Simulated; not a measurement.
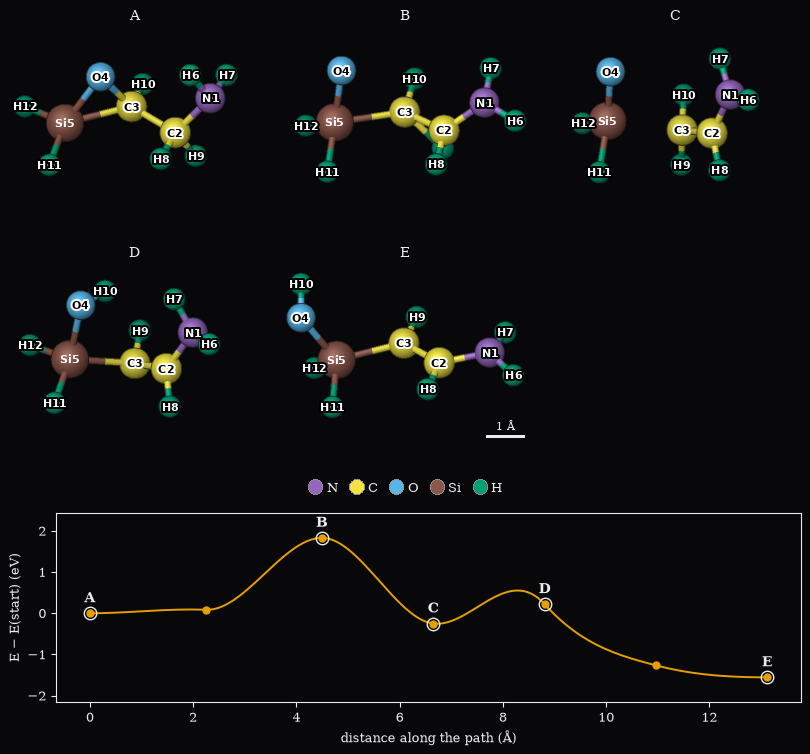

NEB run on C2H7NOSi. Images are numbered from 0 (start) to 6 (end). Frames A to E are images 0, 2, 3, 4, 6. The picture is a ball-and-stick view, seen at a tilt.

The calculation used an electronic-structure code, RKS PBE0-D4/def2-SVP. Run with 5 movable images; climbing image; force threshold 0.03 eV/Å; iteration limit 60; starting path through a guess of the saddle point.

Describe the mechanism and the energy profile.

Answer. The path has more than one stage, and so few images may leave a stage unresolved. Breaking: C2–H9 (1.10 → 1.28 at the top → 2.11 Å), C3–H10 (1.10 → 1.10 at the top → 3.21 Å). Forming: C3–H9 (2.14 → 1.44 at the top → 1.10 Å), O4–H10 (2.13 → 2.56 at the top → 0.96 Å). Forward barrier 1.83 eV, backward barrier 3.39 eV, with image 2 at the top; the reaction energy is −1.56 eV. The profile has 2 maxima (images 2, 4) with a dip at image 3 (−0.25 eV), so the process runs in steps. The band converged in 43 iterations. The largest component of the band force went from 18 to 0.024 eV/Å. The climbing image converged on the top of the path. Its vibrational analysis gives one imaginary mode (825i cm⁻¹), as a transition state must have.

Wall time of the runs: PBE0-D4/def2-SVP vibrational analysis, 54 s; PBE0-D4/def2-SVP path search (12 atoms), 3.6 min. They ran on 2 threads of AMD EPYC 9R45 (Zen 5). This isn't a like-for-like benchmark. The hosts were shared, so the times are rough. The program was a development build.
